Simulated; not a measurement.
# Calculations on CH$_{4}$BSi

Part 1: Relaxation

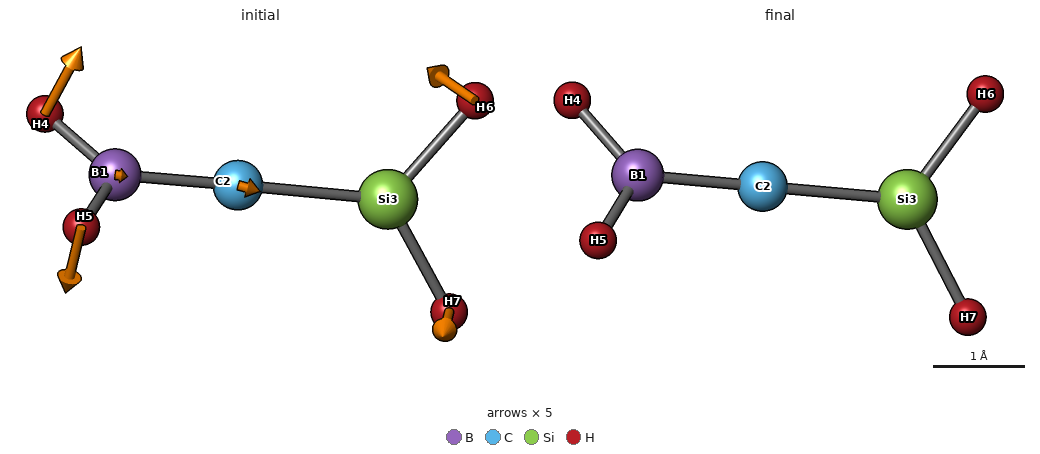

The structure of CH4BSi (multiplicity 2) before (left) and after (right) a relaxation, at one scale. The orange arrows give the displacements, 5 times their true length.

Style: ball-and-stick. Shown at a tilt.

The calculation used UKS PBE0-D4/def2-TZVP.

Input file:
```yaml
crystal:
  periodic: [false, false, false]
  atoms:
    - {symbol: B, position_ang: [-1.325310, -0.146050, -0.958870]}
    - {symbol: C, position_ang: [-0.175810, -0.014750, -0.110010]}
    - {symbol: Si, position_ang: [1.239210, 0.139230, 0.903370]}
    - {symbol: H, position_ang: [-2.414370, 0.031190, -0.548930]}
    - {symbol: H, position_ang: [-1.205970, -0.439620, -2.093050]}
    - {symbol: H, position_ang: [1.511200, -0.613270, 2.132240]}
    - {symbol: H, position_ang: [2.371050, 1.043270, 0.675250]}
basis:
  gaussian: {orbitals: def2-TZVP}
magnetization: {spin_polarized: true, initial_magnetization: 1}
hamiltonian: {xc: pbe0, dispersion: d4}
relax: {f_tol: 0.005, max_steps: 200}
```

Launched with:
```bash
dft run in.yaml --threads 2 --pin off --events-out ev --progress --plain --max-ram 4352MiB
```

**Summarise the run.**

Over 8 accepted moves (11 points after the start) the energy falls by 2.98 kcal/mol. The largest force component goes from 1.6 to 0.0026 eV/Å. The line search rejected the trial steps at points 4, 6, 8 of the run, counted from 0. The largest move after the best rigid fit is that of H4, 0.19 Å. By element the largest moves are H 0.19 Å, C 0.05 Å, B 0.03 Å, Si 0.01 Å. Some distances before and after: C2–Si3 1.747 → 1.690 Å, B1–H4 1.177 → 1.202 Å, B1–C2 1.435 → 1.457 Å, Si3–H6 1.466 → 1.480 Å. Among the angles between lasting bonds that change: H6–Si3–H7 107.7° → 113.8°, C2–Si3–H6 126.2° → 123.1°.

Part 2: Distortion

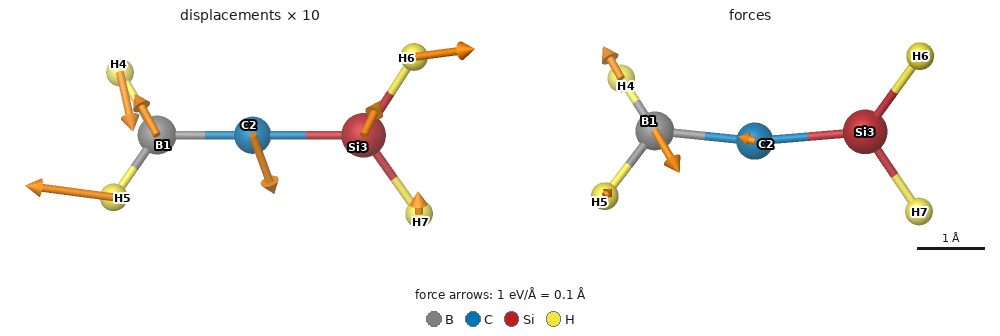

Left: CH$_{4}$BSi (multiplicity 2), with orange arrows for the displacements applied to it. Right: the displaced structure with the computed forces. Style: ball-and-stick. Shown face on.

Computed with UKS PBE-D4/def2-TZVPP.

How do the forces relate to the distortion?

Answer. All atoms are moved at random (σ = 0.09 Å) from the PBE0-D4/def2-TZVP minimum. The energy rises by 67.7 kJ/mol. The largest force is 8 eV/Å, on B1. The forces point partly back along the displacements (cosine −0.56). At other levels of theory the same distortion costs 67.3 kJ/mol (UKS r2SCAN-D4/def2-TZVPP), 67.9 kJ/mol (UKS PBE0-D4/def2-TZVPP), 66.7 kJ/mol (UKS wB97M-V/def2-TZVPP). Some distances before and after: B1–H4 1.202 → 1.028 Å, B1–H5 1.202 → 1.310 Å, B1–C2 1.457 → 1.528 Å, Si3–H6 1.480 → 1.516 Å. Bond angles that change, for instance: B1–C2–Si3 179.9° → 169.2°, C2–Si3–H6 123.1° → 130.5°.

Part 3: Distortion

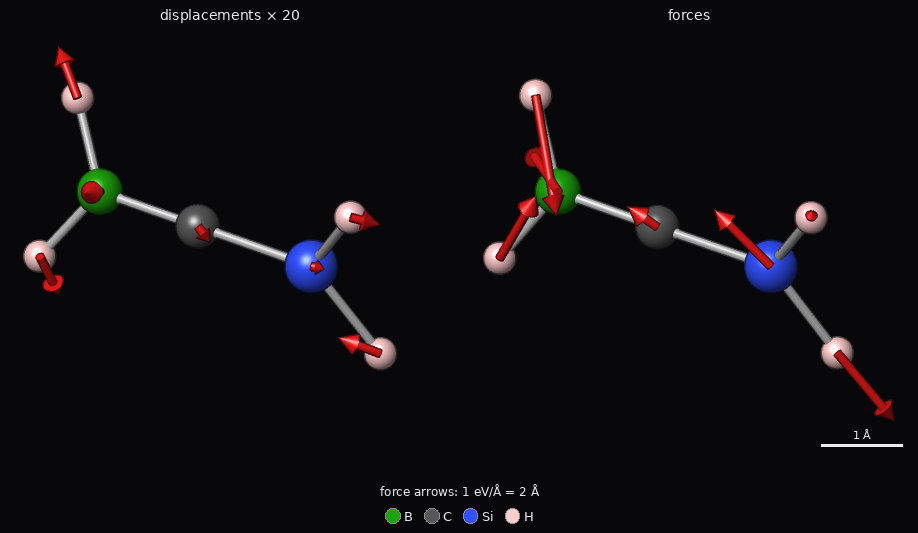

Left: CH4BSi (multiplicity 2), with red arrows for the displacements applied to it. Right: the displaced structure with the computed forces. Style: ball-and-stick. Shown at a tilt.

Method: UKS PBE0-D4/def2-TZVPP.

> Describe the distortion and the response.

All atoms are moved at random (σ = 0.02 Å) from the PBE0-D4/def2-TZVP minimum. The energy rises by 0.039 eV. The largest force is 0.78 eV/Å, on an H atom. The forces mostly point back along the displacements (cosine −0.78). At other levels of theory the same distortion costs 0.035 eV (UKS PBE-D4/def2-TZVPP), 0.039 eV (UKS r2SCAN-D4/def2-TZVPP), 0.041 eV (UKS wB97M-V/def2-TZVPP). Near-neighbour distances before and after: B–H 1.202 → 1.227 to 1.237 Å, H–Si 1.480 → 1.449 to 1.476 Å, B–C 1.457 → 1.461 Å.

Wall times with 7 atoms in the input: PBE-D4/def2-TZVPP (3 runs), 2 to 2.7 s each; PBE0-D4/def2-TZVPP (3 runs), 3.7 to 4.2 s each; r2SCAN-D4/def2-TZVPP (3 runs), 6 to 7 s each; wB97M-V/def2-TZVPP (3 runs), 11 to 15 s each; PBE0-D4/def2-TZVP relaxation, 35 s. They ran on 2 threads of Arm Neoverse V2. Each time covers all that its run computed. The hosts were shared with other jobs. The program was a development build.
